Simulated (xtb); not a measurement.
# SiH3SCl (SMILES S[SiH2]Cl), step by step, part 2 of 3

xtb 6.7.1.

## Step 3: [B2H5]−: a structure relaxation at GFN1-xTB (run 2)

.CHRG

```
-1
```

.UHF

```
0
```

coord

```
$coord
      0.396861383433     -1.537481174996      0.896391587216  b
     -0.226597059604      1.159384771980     -0.660232513422  b
      2.385117828196     -2.132215780938      1.831125717501  h
     -1.145778743883     -3.171395074131      1.242457132419  h
     -1.004446127022      0.702165536127     -2.825253939883  h
     -1.969472567085      2.324552105902      0.392042581815  h
      1.564334183226      2.654989616054     -0.876530565646  h
$end
```

Started as:

```
$ xtb coord --gfn1 -o tight | tee coord.out
```

Output:

```text
* xtb version 6.7.1
   ID    Z sym.   atoms
    1    5 b      1, 2
    2    1 h      3-7

           -------------------------------------------------
          |                Calculation Setup                |
           -------------------------------------------------

          program call               : xtb coord --gfn1 -o tight
          coordinate file            : coord
          omp threads                :                     1

########################################################################
[WARNING] Please study the warnings concerning your input carefully
-1- prog_main_parseArguments: The use of '--gfn1' is discouraged, please use '--gfn 1' next time
########################################################################

           -------------------------------------------------
          |                 G F N 1 - x T B                 |
           -------------------------------------------------

      * Hamiltonian:
        H0-scaling (s, p, d)           1.850000    2.250000    2.000000
        zeta-weighting                 0.000000
      * Dispersion:
        s8                             2.400000
        a1                             0.630000
        a2                             5.000000
        s9                             0.000000
      * Repulsion:
        kExp                           1.500000
        rExp                           1.000000
      * Coulomb:
        alpha                          2.000000
        third order                    atomic
        anisotropic                    false
      * Halogen bond correction:
        rad-scale                      1.300000
        damping                        0.440000

          ...................................................
          :                      SETUP                      :
          :.................................................:
          :  # basis functions                  18          :
          :  # atomic orbitals                  18          :
          :  # shells                           14          :
          :  # electrons                        12          :
          :  # halogen bonds                     0          :
          :  max. iterations                   250          :
          :  Hamiltonian                  GFN1-xTB          :
          :  restarted?                      false          :
          :  GBSA solvation                  false          :
          :  PC potential                    false          :
          :  electronic temp.          300.0000000     K    :
          :  accuracy                    1.0000000          :
          :  -> integral cutoff          0.2500000E+02      :
          :  -> integral neglect         0.1000000E-07      :
          :  -> SCF convergence          0.1000000E-05 Eh   :
          :  -> wf. convergence          0.2000000E-04 e    :
          :  Broyden damping             0.4000000          :
          :  net charge                         -1          :
          :  unpaired electrons                  0          :
          ...................................................

 iter      E             dE          RMSdq      gap      omega  full diag
   1     -5.6844658 -0.568447E+01  0.889E+00    4.30       0.0  T
   2     -5.6878882 -0.342243E-02  0.535E+00    4.15       1.0  T
   3     -5.6866397  0.124852E-02  0.125E+00    3.18       1.0  T
[... 7 lines of this table left out ...]
  11     -5.6918648 -0.199476E-10  0.465E-05    3.80     812.0  T

   *** convergence criteria satisfied after 11 iterations ***

         #    Occupation            Energy/Eh            Energy/eV
      -------------------------------------------------------------
         1        2.0000           -0.3333643              -9.0713
         2        2.0000           -0.2967622              -8.0753
         3        2.0000           -0.2374776              -6.4621
[... 7 lines of this table left out ...]
        11                          0.2035606               5.5392
       ...                                ...                  ...
        18                          0.6537919              17.7906
      -------------------------------------------------------------
                  HL-Gap            0.1396216 Eh            3.7993 eV
             Fermi-level           -0.1088632 Eh           -2.9623 eV

 SCC (total)                   0 d,  0 h,  0 min,  0.002 sec
 SCC setup                      ...        0 min,  0.000 sec (  2.243%)
 Dispersion                     ...        0 min,  0.000 sec (  1.035%)
 classical contributions        ...        0 min,  0.000 sec (  0.627%)
 integral evaluation            ...        0 min,  0.000 sec ( 21.795%)
 iterations                     ...        0 min,  0.001 sec ( 33.340%)
 molecular gradient             ...        0 min,  0.001 sec ( 38.599%)
 printout                       ...        0 min,  0.000 sec (  2.132%)

[... 3 lines left out ...]
         :: total energy              -5.635032397430 Eh    ::
[... 38 lines left out ...]
          :   energy convergence         0.1000000E-05 Eh   :
          :   grad. convergence          0.8000000E-03 Eh/α :
[... 26 lines left out ...]
 * total energy  :    -5.6350324 Eh     change       -0.5529799E-11 Eh
[... 18 lines left out ...]
 * total energy  :    -5.6357925 Eh     change       -0.7600861E-03 Eh
[... 18 lines left out ...]
 * total energy  :    -5.6359659 Eh     change       -0.1734225E-03 Eh
[... 17 lines left out ...]
 * total energy  :    -5.6356606 Eh     change        0.3052842E-03 Eh
[... 18 lines left out ...]
 * total energy  :    -5.6360381 Eh     change       -0.3774887E-03 Eh
[... 16 lines left out ...]
 * total energy  :    -5.6360385 Eh     change       -0.3554080E-06 Eh
[... 4 lines left out ...]
   *** GEOMETRY OPTIMIZATION CONVERGED AFTER 6 ITERATIONS ***
[... 2 lines left out ...]
 total energy gain   :        -0.0010061 Eh       -0.6313 kcal/mol
[... 15 lines left out ...]
 final structure:
[... 30 lines left out ...]
          |                Final Singlepoint                |
[... 19 lines left out ...]
          :  -> SCF convergence          0.1000000E-05 Eh   :
          :  -> wf. convergence          0.2000000E-04 e    :
[... 5 lines left out ...]
 iter      E             dE          RMSdq      gap      omega  full diag
   1     -5.6959230 -0.569592E+01  0.236E-06    3.89       0.0  T
   2     -5.6959230 -0.177636E-13  0.853E-07    3.89   44295.4  T
   3     -5.6959230 -0.355271E-14  0.100E-07    3.89  100000.0  T

   *** convergence criteria satisfied after 3 iterations ***

         #    Occupation            Energy/Eh            Energy/eV
      -------------------------------------------------------------
         1        2.0000           -0.3320537              -9.0356
         2        2.0000           -0.2963353              -8.0637
         3        2.0000           -0.2356519              -6.4124
[... 7 lines of this table left out ...]
        11                          0.2039165               5.5489
       ...                                ...                  ...
        18                          0.6894787              18.7617
      -------------------------------------------------------------
                  HL-Gap            0.1430151 Eh            3.8916 eV
             Fermi-level           -0.1061407 Eh           -2.8882 eV

 SCC (total)                   0 d,  0 h,  0 min,  0.001 sec
 SCC setup                      ...        0 min,  0.000 sec (  2.248%)
 Dispersion                     ...        0 min,  0.000 sec (  0.576%)
 classical contributions        ...        0 min,  0.000 sec (  0.245%)
 integral evaluation            ...        0 min,  0.000 sec ( 29.839%)
 iterations                     ...        0 min,  0.000 sec (  9.144%)
 molecular gradient             ...        0 min,  0.001 sec ( 55.073%)
 printout                       ...        0 min,  0.000 sec (  2.578%)

         :::::::::::::::::::::::::::::::::::::::::::::::::::::
         ::                     SUMMARY                     ::
         :::::::::::::::::::::::::::::::::::::::::::::::::::::
         :: total energy              -5.636038465783 Eh    ::
         :: gradient norm              0.000569068285 Eh/a0 ::
         :: HOMO-LUMO gap              3.891637769904 eV    ::
         ::.................................................::
         :: SCC energy                -5.695923021452 Eh    ::
         :: -> electrostatic           0.128701667607 Eh    ::
         :: repulsion energy           0.061006323292 Eh    ::
         :: dispersion energy         -0.001121767624 Eh    ::
         :: halogen bond corr.         0.000000000000 Eh    ::
         :: add. restraining           0.000000000000 Eh    ::
         :: total charge              -1.000000000000 e     ::
         :::::::::::::::::::::::::::::::::::::::::::::::::::::

           -------------------------------------------------
          |                Property Printout                |
           -------------------------------------------------

    * Orbital Energies and Occupations

         #    Occupation            Energy/Eh            Energy/eV
      -------------------------------------------------------------
         1        2.0000           -0.3320537              -9.0356
         2        2.0000           -0.2963353              -8.0637
         3        2.0000           -0.2356519              -6.4124
[... 14 lines of this table left out ...]
        18                          0.6894787              18.7617
      -------------------------------------------------------------
                  HL-Gap            0.1430151 Eh            3.8916 eV
             Fermi-level           -0.1061407 Eh           -2.8882 eV

  Mulliken/CM5 charges         n(s)   n(p)   n(d)
     1b     0.08656 -0.11558   1.101  1.812  0.000
     2b    -0.32065 -0.60358   0.926  2.395  0.000
     3h    -0.17872 -0.08237   1.179  0.000  0.000
     4h    -0.17643 -0.07958   1.176  0.000  0.000
     5h    -0.12723 -0.03004   1.127  0.000  0.000
     6h    -0.12550 -0.02833   1.126  0.000  0.000
     7h    -0.15803 -0.06053   1.158  0.000  0.000

Wiberg/Mayer (AO) data.
largest (>0.10) Wiberg bond orders for each atom

 ---------------------------------------------------------------------------
     #   Z sym  total        # sym  WBO       # sym  WBO       # sym  WBO
 ---------------------------------------------------------------------------
     1   5 b    3.145 --     2 b    1.098     4 h    0.949     3 h    0.948
     2   5 b    3.869 --     1 b    1.098     7 h    0.953     5 h    0.902
                             6 h    0.899
     3   1 h    0.983 --     1 b    0.948
     4   1 h    0.984 --     1 b    0.949
     5   1 h    0.990 --     2 b    0.902
     6   1 h    0.990 --     2 b    0.899
     7   1 h    0.982 --     2 b    0.953
 ---------------------------------------------------------------------------

Topologies differ in total number of bonds
Writing topology from bond orders to xtbtopo.mol

 dipole moment from electron density (au)
     X       Y       Z
   0.0096  -0.5219   0.2740  total (Debye):    1.498

           -------------------------------------------------
          |                Geometry Summary                 |
           -------------------------------------------------

      molecular mass/u    :       26.6617598
   center of mass at/Å    :        0.0346664      -0.0621181       0.0403481
  moments of inertia/u·Å² :        0.5952848E+01   0.2607696E+02   0.2821063E+02
rotational constants/cm⁻¹ :        0.2831860E+01   0.6464570E+00   0.5975632E+00

 * 6 selected distances

     #   Z          #   Z                                           value/Å
     1   5 b        2   5 b                                       1.6446204 (max)
     1   5 b        3   1 h                                       1.2225816
     1   5 b        4   1 h                                       1.2216902 (min)
     2   5 b        5   1 h                                       1.2287741
     2   5 b        6   1 h                                       1.2291708
     2   5 b        7   1 h                                       1.2233203

 * 2 distinct bonds (by element types)

   Z      Z             #   av. dist./Å        max./Å        min./Å
   1 H    5 B           5     1.2251074     1.2291708     1.2216902
   5 B    5 B           1     1.6446204     1.6446204     1.6446204

optimized geometry written to: xtbopt.coord

           -------------------------------------------------
          | TOTAL ENERGY               -5.636038465783 Eh   |
          | GRADIENT NORM               0.000569068285 Eh/α |
          | HOMO-LUMO GAP               3.891637769904 eV   |
           -------------------------------------------------

------------------------------------------------------------------------
------------------------------------------------------------------------
 total:
 * wall-time:     0 d,  0 h,  0 min,  0.018 sec
 *  cpu-time:     0 d,  0 h,  0 min,  0.018 sec
 * ratio c/w:     0.997 speedup
 SCF:
 * wall-time:     0 d,  0 h,  0 min,  0.002 sec
 *  cpu-time:     0 d,  0 h,  0 min,  0.002 sec
 * ratio c/w:     0.999 speedup
 ANC optimizer:
 * wall-time:     0 d,  0 h,  0 min,  0.012 sec
 *  cpu-time:     0 d,  0 h,  0 min,  0.012 sec
 * ratio c/w:     0.999 speedup
```

Standard error:

```text
normal termination of xtb
```

It took 0.038 s on 1 thread of Intel Xeon 6975P-C (Granite Rapids), shared host.

The path in brief:

```tsv
step	energy from the first frame kept (eV)
0	0.0000
1	-0.0207
2	-0.0254
3	-0.0171
4	-0.0274
5	-0.0274
```

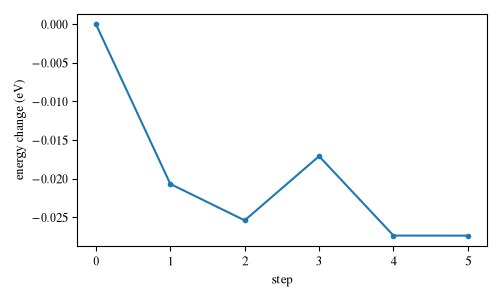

Energy along the run.

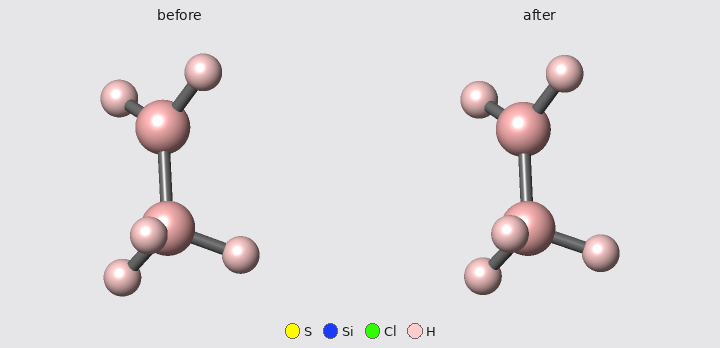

Before and after, at one scale.

After the run. Bond lengths: B1–B2 1.645 Å, B1–H3 1.223 Å, B1–H4 1.222 Å, B2–H5 1.229 Å, B2–H6 1.229 Å, B2–H7 1.223 Å. Angles: B1–B2–H5 109.6°, B1–B2–H6 109.2°, B1–B2–H7 115.3°, B2–B1–H3 126.7°, B2–B1–H4 123.6°, H5–B2–H6 104.7°, H5–B2–H7 108.8°, H6–B2–H7 108.7°, H3–B1–H4 109.7°.

(Continued in part 3 of 3.)
